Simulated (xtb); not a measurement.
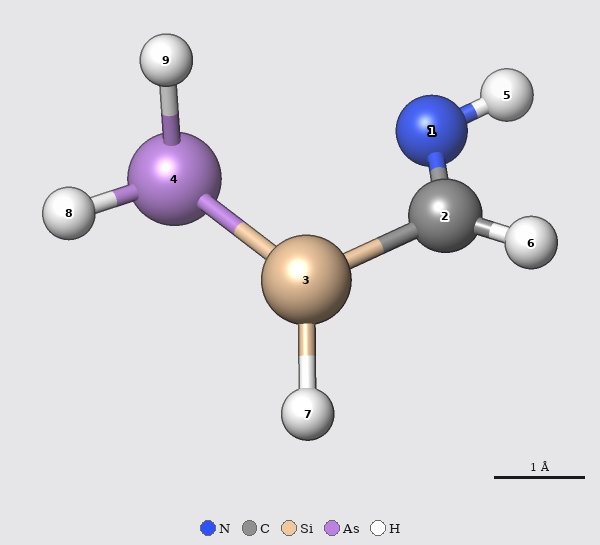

Fig. 1: The input geometry (ball-and-stick view, seen at a tilt; atoms are numbered from 1 in the order of the input). Bond lengths as drawn: As–H 1.36 to 1.63 Å, As–Si 2.32 Å, C–H 1.07 Å, C–N 1.24 Å, C–Si 1.81 Å, H–N 0.96 Å and H–Si 1.51 Å.

# Geometry relaxation of CH5AsNSi (part 1 of 4)

System: CH5AsNSi, multiplicity 2.
Method: GFN0-xTB (xtb 6.7.1).

The input (mol.coord):
```
$coord
     -1.487327843648      1.913007550481     -1.736412644135  n
      0.689882316317      2.263400568509     -0.952459761334  c
      1.879634987120     -0.316850379316      0.942803260837  si
     -1.317743821224     -3.233226912928      0.296422439909  as
     -2.109425683875      3.369003734983     -2.625585477555  h
      1.693780422763      4.004329658082     -1.219874905230  h
      4.625633813336     -0.921562739196      0.513060642836  h
     -0.633190532578     -5.041014512790      1.983777793848  h
     -3.177083149766     -2.106704478255      2.468171291374  h
$end
```

Launch command:
```bash
xtb mol.coord -u 1 --gfn 0 --opt vtight > mol.out 2> xtb.err
```

Log:
```
* xtb version 6.7.1
   ID    Z sym.   atoms
    1    7 n      1
    2    6 c      2
    3   14 si     3
    4   33 as     4
    5    1 h      5-9

           -------------------------------------------------
          |                Calculation Setup                |
           -------------------------------------------------

          program call               : xtb mol.coord -u 1 --gfn 0 --opt vtight
          coordinate file            : mol.coord
          omp threads                :                     1

           -------------------------------------------------
          |                 G F N 0 - x T B                 |
           -------------------------------------------------

      * Hamiltonian:
        H0-scaling (s, p, d)           2.000000    2.486800    2.270000
        zeta-weighting                 1.000000
      * Dispersion:
        s8                             2.850000
        a1                             0.800000
        a2                             4.600000
        s9                             0.000000
      * Repulsion:
        kExp                           1.500000
        rExp                           1.000000
      * Coulomb:
        alpha                          0.000000
        third order                    atomic
        anisotropic                    false
      * Polar bond correction:
        rad-shift                      0.053700
        strength                      -0.012900
        en-exp                         3.484700
        en-scale                       0.509700

          ...................................................
          :                      SETUP                      :
          :.................................................:
          :  # basis functions                  38          :
          :  # atomic orbitals                  36          :
          :  # shells                           20          :
          :  # electrons                        23          :
          :  electronic temp.          300.0000000     K    :
          :  accuracy                    1.0000000          :
          :  -> integral cutoff          0.2500000E+02      :
          :  -> integral neglect         0.1000000E-07      :
          ...................................................
  Checking positiv definite overlap ...  done.

         #    Occupation            Energy/Eh            Energy/eV
      -------------------------------------------------------------
         1        2.0000           -0.7084535             -19.2780
       ...           ...                  ...                  ...
         6        2.0000           -0.4937845             -13.4366
         7        2.0000           -0.4905541             -13.3487
         8        2.0000           -0.4792331             -13.0406
         9        2.0000           -0.4645543             -12.6412
        10        2.0000           -0.4325726             -11.7709
        11        2.0000           -0.4023278             -10.9479
        12        1.0000           -0.3308317              -9.0024 (HOMO)
        13                         -0.2862645              -7.7897 (LUMO)
        14                         -0.2469258              -6.7192
        15                         -0.2323917              -6.3237
        16                         -0.1821079              -4.9554
        17                         -0.1531597              -4.1677
       ...                                ...                  ...
        36                          1.9907373              54.1707
      -------------------------------------------------------------
                  HL-Gap            0.0445672 Eh            1.2127 eV
             Fermi-level            0.0000000 Eh            0.0000 eV

 EHT (total)                   0 d,  0 h,  0 min,  0.006 sec
 EHT setup                      ...        0 min,  0.000 sec (  2.196%)
 Coordination number            ...        0 min,  0.000 sec (  0.656%)
 EEQ model density              ...        0 min,  0.000 sec (  0.997%)
 D4 Dispersion                  ...        0 min,  0.000 sec (  2.833%)
 Integral evaluation            ...        0 min,  0.002 sec ( 34.316%)
 Cholesky factorization         ...        0 min,  0.000 sec (  1.975%)
 Zeroth order Hamiltonian       ...        0 min,  0.001 sec (  9.880%)
 Gradient calculation           ...        0 min,  0.002 sec ( 41.746%)

         :::::::::::::::::::::::::::::::::::::::::::::::::::::
         ::                     SUMMARY                     ::
         :::::::::::::::::::::::::::::::::::::::::::::::::::::
         :: total energy             -11.988420269170 Eh    ::
         :: gradient norm              0.174201221921 Eh/a0 ::
         :: HOMO-LUMO gap              1.212734633974 eV    ::
         ::.................................................::
         :: H0 energy                -12.036763576356 Eh    ::
         :: repulsion energy           0.164125458985 Eh    ::
         :: electrostat energy        -0.103529933285 Eh    ::
         :: -> Gsolv                   0.000000000000 Eh    ::
         ::    -> Gsasa                0.000000000000 Eh    ::
         ::    -> Gshift               0.000000000000 Eh    ::
         :: dispersion energy         -0.002529876223 Eh    ::
         :: short-range corr.         -0.009722342291 Eh    ::
         :: add. restraining           0.000000000000 Eh    ::
         :: total charge              -0.000000000000 e     ::
         :::::::::::::::::::::::::::::::::::::::::::::::::::::

      -----------------------------------------------------------
     |                   =====================                   |
     |                        A N C O P T                        |
     |                   =====================                   |
     |               Approximate Normal Coordinate               |
     |                Rational Function Optimizer                |
      -----------------------------------------------------------
      -----------------------------------------------------------
     |                   =====================                   |
     |                        A N C O P T                        |
     |                   =====================                   |
     |               Approximate Normal Coordinate               |
     |                Rational Function Optimizer                |
      -----------------------------------------------------------

          ...................................................
          :                      SETUP                      :
          :.................................................:
          :   optimization level         verytight          :
          :   max. optcycles                   200          :
          :   ANC micro-cycles                  20          :
          :   degrees of freedom                21          :
          :.................................................:
          :   RF solver                   davidson          :
          :   write xtbopt.log                true          :
          :   linear?                        false          :
          :   energy convergence         0.1000000E-06 Eh   :
          :   grad. convergence          0.2000000E-03 Eh/α :
          :   maxmium RF displ.          1.0000000          :
          :   Hlow (freq-cutoff)         0.1000000E-01      :
          :   Hmax (freq-cutoff)         5.0000000          :
          :   S6 in model hess.         20.0000000          :
          ...................................................

generating ANC from exact Hessian ...
Using Lindh-Hessian (1995)
 Shifting diagonal of input Hessian by    1.2165407669788238E-002
 Lowest  eigenvalues of input Hessian
    0.010000    0.011953    0.000000    0.000000    0.000000    0.000000
    0.000000    0.000000    0.013053    0.014008    0.015695    0.018411
    0.024869    0.025778    0.041148    0.069767    0.106336    0.120118
 Highest eigenvalues
    0.470998    0.619256    0.758450    1.166896    1.532797    2.100792

........................................................................
.............................. CYCLE    1 ..............................
........................................................................
     Diagonalization            ...        0 min,  0.000 sec
 * total energy  :   -11.9884203 Eh     change        0.0000000E+00 Eh
   gradient norm :     0.1741950 Eh/α   predicted     0.0000000E+00 (   0.00%)
   displ. norm   :     0.3068744 α      lambda       -0.3721331E-01
   maximum displ.:     0.1276797 α      in ANC's #18, #16, #5, ...

........................................................................
.............................. CYCLE    2 ..............................
........................................................................
     Diagonalization            ...        0 min,  0.000 sec
 * total energy  :   -12.0122783 Eh     change       -0.2385807E-01 Eh
   gradient norm :     0.0645798 Eh/α   predicted    -0.2035888E-01 ( -14.67%)
   displ. norm   :     0.3500240 α      lambda       -0.9791200E-02
   maximum displ.:     0.1695521 α      in ANC's #6, #3, #1, ...

........................................................................
.............................. CYCLE    3 ..............................
........................................................................
     Diagonalization            ...        0 min,  0.000 sec
 * total energy  :   -12.0183777 Eh     change       -0.6099386E-02 Eh
   gradient norm :     0.0264166 Eh/α   predicted    -0.5495395E-02 (  -9.90%)
   displ. norm   :     0.4328608 α      lambda       -0.3886336E-02
   maximum displ.:     0.2495851 α      in ANC's #3, #6, #4, ...

........................................................................
.............................. CYCLE    4 ..............................
........................................................................
     Diagonalization            ...        0 min,  0.000 sec
 * total energy  :   -12.0202192 Eh     change       -0.1841476E-02 Eh
   gradient norm :     0.0178999 Eh/α   predicted    -0.2307257E-02 (  25.29%)
   displ. norm   :     0.2328576 α      lambda       -0.1651606E-02
   maximum displ.:     0.1146153 α      in ANC's #1, #7, #4, ...

........................................................................
.............................. CYCLE    5 ..............................
........................................................................
     Diagonalization            ...        0 min,  0.000 sec
 * total energy  :   -12.0212124 Eh     change       -0.9931643E-03 Eh
   gradient norm :     0.0135231 Eh/α   predicted    -0.8705786E-03 ( -12.34%)
   displ. norm   :     0.1793522 α      lambda       -0.6443197E-03
   maximum displ.:     0.0998422 α      in ANC's #2, #1, #3, ...

........................................................................
.............................. CYCLE    6 ..............................
........................................................................
     Diagonalization            ...        0 min,  0.000 sec
 * total energy  :   -12.0216582 Eh     change       -0.4458784E-03 Eh
   gradient norm :     0.0079672 Eh/α   predicted    -0.3325228E-03 ( -25.42%)
   displ. norm   :     0.1863963 α      lambda       -0.4499573E-03
   maximum displ.:     0.0937493 α      in ANC's #2, #6, #7, ...

........................................................................
.............................. CYCLE    7 ..............................
........................................................................
     Diagonalization            ...        0 min,  0.000 sec
 * total energy  :   -12.0218826 Eh     change       -0.2243889E-03 Eh
   gradient norm :     0.0070558 Eh/α   predicted    -0.2327927E-03 (   3.75%)
   displ. norm   :     0.1397718 α      lambda       -0.2924599E-03
   maximum displ.:     0.1072686 α      in ANC's #2, #4, #12, ...

........................................................................
.............................. CYCLE    8 ..............................
........................................................................
     Diagonalization            ...        0 min,  0.000 sec
 * total energy  :   -12.0219619 Eh     change       -0.7927592E-04 Eh
   gradient norm :     0.0071181 Eh/α   predicted    -0.1490870E-03 (  88.06%)
   displ. norm   :     0.0927640 α      lambda       -0.1946945E-03
   maximum displ.:     0.0707117 α      in ANC's #6, #2, #8, ...

........................................................................
.............................. CYCLE    9 ..............................
........................................................................
     Diagonalization            ...        0 min,  0.001 sec
 * total energy  :   -12.0220659 Eh     change       -0.1039717E-03 Eh
   gradient norm :     0.0038759 Eh/α   predicted    -0.9818476E-04 (  -5.57%)
   displ. norm   :     0.0760709 α      lambda       -0.1058081E-03
   maximum displ.:     0.0532472 α      in ANC's #3, #6, #4, ...
```

Run time: the xtb run behind this (9 atoms in its input) took 0.22 s of wall time on one thread of Intel Xeon at 2.5 GHz (Skylake/Cascade Lake). The host was shared, so the time is rough.
